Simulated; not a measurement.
## Geometry relaxation, with input and output: F

The run: geometry relaxation of F (molecule in a box, 2 atoms in the cell). Method and program: DFT PBE, scalar-relativistic, plane waves, PAW, no spin polarisation.

Figures and captions count atoms from 1; the log counts them from 0 in places.

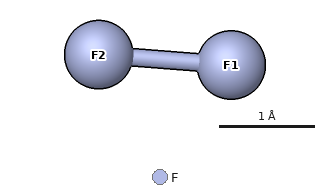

The structure as given in the input (ball-and-stick view of the molecule without its box, seen at a tilt; atoms are numbered from 1 in the order of the input).

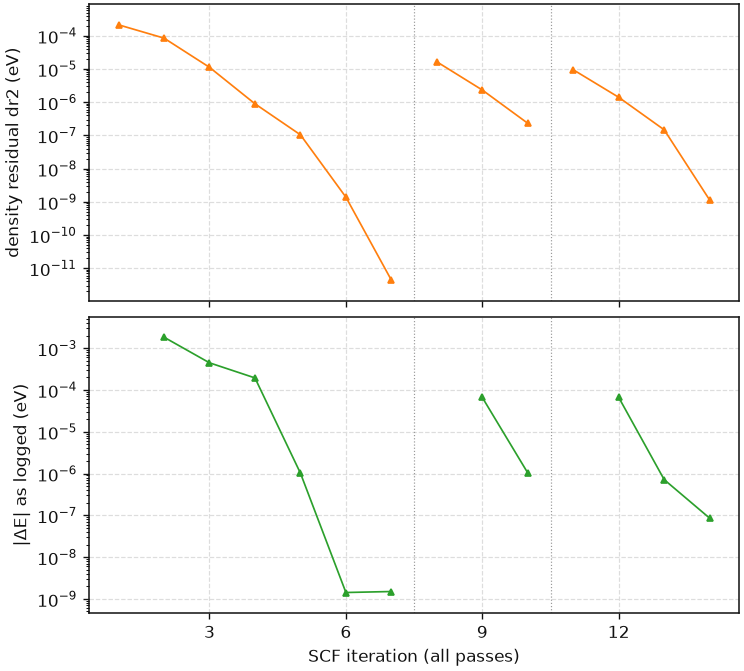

Convergence of the self-consistent field: density residual dr2 and size of the energy change against the SCF iteration. The dotted lines part the SCF passes of the relaxation: geometry steps, rejected trials and re-solves on a re-selected basis. The passes take 7, 3 and 4 iterations.

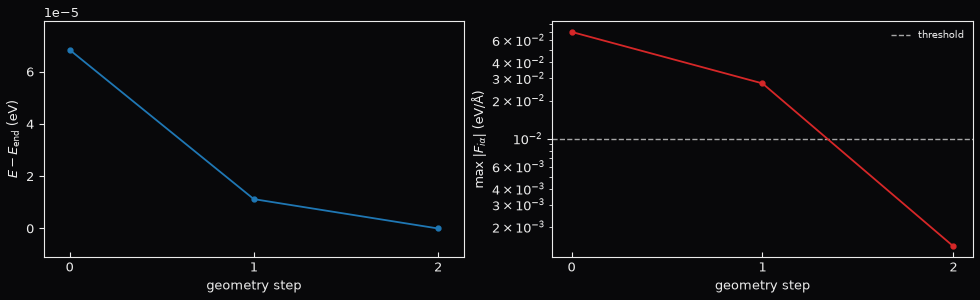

Progress of the relaxation, step by step (the first geometry is step 0 here and step 1 in the log). The atoms keep their places after the best rigid fit (all moves are under 0.005 Å). After 2 geometry steps the energy has fallen by next to nothing (0.0 eV). The largest force component goes from 0.07 to 0.0014 eV/Å.

These pictures come from the run below.

## Input file
```yaml
crystal:
  lattice:
    - [12.0, 0.0, 0.0]
    - [0.0, 12.2, 0.0]
    - [0.0, 0.0, 12.4]
  atoms:
    - { symbol: F, position: [0.5, 0.5, 0.4430645161] }
    - { symbol: F, position: [0.5, 0.5, 0.5569354839] }
basis:
  ecutwfc: 600
  ecutrho_ratio: 5
kpoints:
  mp_grid: { grid: [1, 1, 1] }
hamiltonian:
  xc: pbe
scf:
  occupations: { method: gaussian, width: 0.01 }
output:
  forces: true
  stress: true
  eigenvalues: true
relax:
  f_tol: 0.01
  max_steps: 40
```

## The program's output
```
Warning: output.stress: scf.convergence.dr2_threshold = 1e-7 eV (the SCF's general default) is looser than the 2e-10 eV advised for a printed stress (1e-10 eV for each atom of the cell: 2). What an SCF threshold leaves in a stress goes as its square root, and in the free energy as the threshold itself, and one threshold admits the most on a small cell: of the crystals measured, under no hybrid functional and no lock of the moments, on runs that ended without the residual-converged pass, on stresses that held no estimate of that error, the worst erred by over 100 MPa in a component at 1e-7 eV an atom and by under 5 at 1e-10. Every solve of this run answers to scf.convergence.dr2_threshold, and the tensor of one is reported: a single SCF on the reported geometry and on this run's grids (its basis.xc_grid and basis.ecutrho_ratio typed), with scf.convergence.dr2_threshold at 2e-10 eV or tighter, prints it and tightens no other solve. Else set scf.convergence.dr2_threshold to 2e-10 eV or tighter. The threshold is an SCF's pass mark: one that does not reach it within its budget of iterations ends unconverged, or closes short of it on a stop that the run arms, and scf.convergence.dr2_threshold's page says what that costs each kind of run
Engine: dft, aarch64-unknown-linux-gnu
Pseudopotentials: kind: paw
Pseudopotential: F, paw, valence charge 7, recommended cutoff 420 eV (normal), F.paw
Functional definition: PBE
  parameter kappa = 0.804
  parameter beta = 0.06672455060314922
  exchange = pbe_x(kappa = kappa, mu = beta*pi^2/3)
  correlation = pbe_c(beta = beta)
Crystal: 2 atoms, lattice volume = 1815.360 Å³
Basis set: ecut = 600 eV, 60567 PW (Γ), exchange–correlation on 216×240×240 points (8 copies of the dense FFT grid, shifted against one another)
Bands: 11, of which v1, the nominal top of the filled ones, is band 7 counted from 1 (6 counted from 0)
Symmetry: 8 space group operations
Space group: Pmmm (ITA 47), of the structure as read, at distance tolerance 1.2e-4 Å
k-points: 1
Non-local potential: F, projectors of the file, l = 0: 2, l = 1: 2, l = 2: 1
PAW form: soft (Blöchl's): semilocal exchange-correlation on the pseudo side does not see the compensation charge
PAW one-centre angular grid: F, 110 points (default); XC on 64 Gauss nodes
Initial density: superposition of atomic densities (neutral atoms: chi_scale 0, normalization atom), corrected by the library's trained network
Initial wavefunctions: pseudopotential atomic-orbital guess
Functional: x = pbe(κ = 0.804, μ = 0.2195149727645171), c = pbe(β = 0.06672455060314922)
SCF iter   1: F=—  HF=-1611.204202 eV  |F-HF|=—  |Δ(HF+E_count)|=         —  Δρ=3.20e-4  dr2=2.13e-4  ethr=1.77e-3  ⟨swp⟩=5.0  Hψ=70  notcnv=0
preconditioner: auto → Resta (q_TF=auto, 1.213 Å⁻¹)  ε∞=1.1  [insulator: Δε(μ)=3.621 eV  Ē_g=10.715 eV  σ=0.010 eV  W_gap=1.00  n_scr=56 (ndim 8)  ℏωp=2.8 eV  f_vac=0.959  D(μ)=0.00/eV (n_scr^D=0)  ε∞_Penn≈1.1  vacuum switching on, ρ_ref=8.3e-3 e/Å³]
SCF iter   2: F=—  HF=-1611.206036 eV  |F-HF|=—  |Δ(HF+E_count)|=   1.83e-3  Δρ=1.79e-4  dr2=8.47e-5  ethr=1.52e-6  ⟨swp⟩=5.0  Hψ=37  notcnv=0
SCF iter   3: F=—  HF=-1611.206482 eV  |F-HF|=—  |Δ(HF+E_count)|=   4.46e-4  Δρ=7.68e-5  dr2=1.12e-5  ethr=6.05e-7  ⟨swp⟩=4.0  Hψ=21  notcnv=0
SCF iter   4: F=—  HF=-1611.206676 eV  |F-HF|=—  |Δ(HF+E_count)|=   1.94e-4  Δρ=1.12e-5  dr2=8.93e-7  ethr=1.79e-8  ⟨swp⟩=6.0  Hψ=73  notcnv=0
iter 5 did not close the SCF: its close was put off for the readings that it lacked (scf_convergence_deferred on its scf_iter line)
SCF iter   5: F=-1611.206677 eV  HF=-1611.206678 eV  |F-HF|=2.57e-8  |Δ(HF+E_count)|=   1.02e-6  Δρ=3.86e-6  dr2=1.04e-7  ethr=6.38e-9  ⟨swp⟩=2.0  Hψ=19  notcnv=0
iter 6 did not close the SCF: its close was put off until two iterations running show no level that it waits for move by more than its bar (scf_convergence_deferred on its scf_iter line)
SCF iter   6: F=-1611.206678 eV  HF=-1611.206678 eV  |F-HF|=1.79e-9  |Δ(HF+E_count)|=   1.42e-9  Δρ=4.67e-7  dr2=1.38e-9  ethr=7.45e-10  ⟨swp⟩=7.0  Hψ=54  notcnv=0
SCF iter   7: F=-1611.206678 eV  HF=-1611.206678 eV  |F-HF|=6.88e-10  |Δ(HF+E_count)|=   1.50e-9  Δρ=2.82e-8  dr2=4.39e-12  ethr=9.87e-12  ⟨swp⟩=1.0  Hψ=31  notcnv=0
SCF 1 converged in 7 iterations: F = -1611.206678 eV  dr2 = 4.39e-12
  greatest PAW one-centre occupation: 0.939 electrons in one spin orbital (limit 2), on the F atom at site 1 (counted from 0), in its partial waves of l = 0
relax step   1: F+E_penalty+E_count = -1611.20667751 eV  Δ(F+E_penalty+E_count) = +0.000e0 eV  max|allowed force component| = 6.983e-2 eV/Å  Δτ_max = 0.0000 Å  (7 SCF iters, dr2 threshold 2.50e-6 eV, accepted)
Initial density: handed on by an earlier stage of this run
Initial wavefunctions: those handed on with the density
iter 1 solved again at ethr=1.15e-7 eV; its pass at ethr=3.10e-3 eV (dr2=1.61e-5 eV) is discarded
SCF iter   1: F=—  HF=-1611.206668 eV  |F-HF|=—  |Δ(HF+E_count)|=         —  Δρ=8.31e-5  dr2=1.64e-5  ethr=1.15e-7  ⟨swp⟩=1.0  Hψ=46  notcnv=0
preconditioner: auto → Resta (q_TF=auto, 1.213 Å⁻¹)  ε∞=1.1  [insulator: Δε(μ)=3.619 eV  Ē_g=10.776 eV  σ=0.010 eV  W_gap=1.00  n_scr=56 (ndim 8)  ℏωp=2.8 eV  f_vac=0.960  D(μ)=0.00/eV (n_scr^D=0)  ε∞_Penn≈1.1  vacuum switching on, ρ_ref=8.4e-3 e/Å³]
SCF iter   2: F=—  HF=-1611.206734 eV  |F-HF|=—  |Δ(HF+E_count)|=   6.60e-5  Δρ=3.51e-5  dr2=2.32e-6  ethr=1.15e-7  ⟨swp⟩=2.0  Hψ=15  notcnv=0
SCF iter   3: F=-1611.206735 eV  HF=-1611.206735 eV  |F-HF|=8.45e-8  |Δ(HF+E_count)|=   1.03e-6  Δρ=1.05e-5  dr2=2.31e-7  ethr=2.18e-9  ⟨swp⟩=5.0  Hψ=57  notcnv=0
SCF 2 converged in 3 iterations: F = -1611.206735 eV  dr2 = 2.31e-7
relax step   2: F+E_penalty+E_count = -1611.20673467 eV  Δ(F+E_penalty+E_count) = -5.715e-5 eV  max|allowed force component| = 2.732e-2 eV/Å  Δτ_max = 0.0006 Å  (3 SCF iters, dr2 threshold 3.05e-7 eV, accepted)
SCF iter   1: F=—  HF=-1611.206679 eV  |F-HF|=—  |Δ(HF+E_count)|=         —  Δρ=6.37e-5  dr2=9.45e-6  ethr=4.85e-7  ⟨swp⟩=3.0  Hψ=37  notcnv=0
preconditioner: auto → Resta (q_TF=auto, 1.213 Å⁻¹)  ε∞=1.1  [insulator: Δε(μ)=3.610 eV  Ē_g=10.773 eV  σ=0.010 eV  W_gap=1.00  n_scr=56 (ndim 8)  ℏωp=2.8 eV  f_vac=0.960  D(μ)=0.00/eV (n_scr^D=0)  ε∞_Penn≈1.1  vacuum switching on, ρ_ref=8.4e-3 e/Å³]
SCF iter   2: F=—  HF=-1611.206745 eV  |F-HF|=—  |Δ(HF+E_count)|=   6.62e-5  Δρ=2.73e-5  dr2=1.40e-6  ethr=6.75e-8  ⟨swp⟩=2.0  Hψ=23  notcnv=0
SCF iter   3: F=—  HF=-1611.206746 eV  |F-HF|=—  |Δ(HF+E_count)|=   7.13e-7  Δρ=8.41e-6  dr2=1.47e-7  ethr=1.00e-8  ⟨swp⟩=2.0  Hψ=18  notcnv=0
SCF iter   4: F=-1611.206746 eV  HF=-1611.206746 eV  |F-HF|=1.46e-9  |Δ(HF+E_count)|=   8.53e-8  Δρ=6.92e-7  dr2=1.13e-9  ethr=7.14e-10  ⟨swp⟩=7.0  Hψ=50  notcnv=0
SCF 3 converged in 4 iterations: F = -1611.206746 eV  dr2 = 1.13e-9
relax step   3: F+E_penalty+E_count = -1611.20674590 eV  Δ(F+E_penalty+E_count) = -1.124e-5 eV  max|allowed force component| = 1.403e-3 eV/Å  Δτ_max = 0.0004 Å  (4 SCF iters, accepted)
SCF converged after 4 iterations
Free energy (F): -1611.206746 eV
Harris-Foulkes:  -1611.206746 eV  (|F-HF|=1.46e-9)
Internal energy: -1611.206746 eV  (E = F + TS)
E sigma→0 (E₀):  -1611.206746 eV
Fermi energy:    -7.549417 eV
--- Per-component energies (eV) ---
  E_band       = -241.974874
  E_kinetic    = 403.219503
  E_local      = -3095.514062  (includes V_loc(G=0)·N_el)
  E_nonlocal   = 147.116611
  E_hartree    = 1315.809620
  E_xc         = -155.968977
  E_vxc        = -199.745877  (∫ρ·V_xc dr)
  E_paw        = -398.306784  (= ΣΔE_a)
  E_vpaw       = -128.670419  (= ΣTr[D̂ρ^β])
  E_aug_tail   = 0.000140  (compensation charges beyond the density's cutoff)
  E_ewald      = 172.437203
  E_smearing   = -0.000000  (= −TS)
  E_closure    = 0.000000  (closes the sum)
  Σ components = -1611.206746   (vs F -1611.206746, Δ=0.00e0)
--- Forces (eV/Å), atoms counted from 1 ---
  atom   1  F      0.00000000     0.00000000    -0.00140308
  atom   2  F      0.00000000     0.00000000     0.00140308
  max |Σ_I F_I| component: 2.17e-19 eV/Å
--- Stress (GPa, compression-positive) ---
       -0.000005       0.000000       0.000000
        0.000000      -0.000036       0.000000
        0.000000       0.000000       0.000072
  P = ⅓ Tr σ = 0.0000 GPa (0.000 kbar)
--- Band table (eV) ---
  k-point 0: bands = ["-33.8869", "-27.6250", "-15.3090", "-12.7290", "-12.7290", "-9.3542", "-9.3542", "-5.7446", "-0.2152", "0.6629", "0.8212"]
--- Relaxed structure (3 steps of the walk, 3 accepted, 0 SCFs on fresh bases) ---
  F+E_penalty+E_count = -1611.20674590 eV   max|allowed force component| = 1.403e-3 eV/Å
  atoms:
    - { symbol: F, position: [0.5, 0.49999999999999994, 0.44298715799372823] }
    - { symbol: F, position: [0.5, 0.49999999999999994, 0.5570128420062717] }
```

## Summary

| quantity | value |
| --- | --- |
| outcome | converged |
| electrons treated | 14 |
| free energy | −1611.2067 eV |
| Fermi energy | −7.549 eV |
| gap on the k-point mesh | 3.61 eV |
| final volume | 1815.36 Å³ |
| largest force (length of the vector) at the end | 0.001 eV/Å |
| hardware | 2 threads of an Arm (aarch64) CPU, shared host |
| wall time | 35 s (CPU time 69 s) |
| peak memory | 1.7 GiB |

## Remarks

The program warns: the SCF threshold is looser than advised for the printed stress.
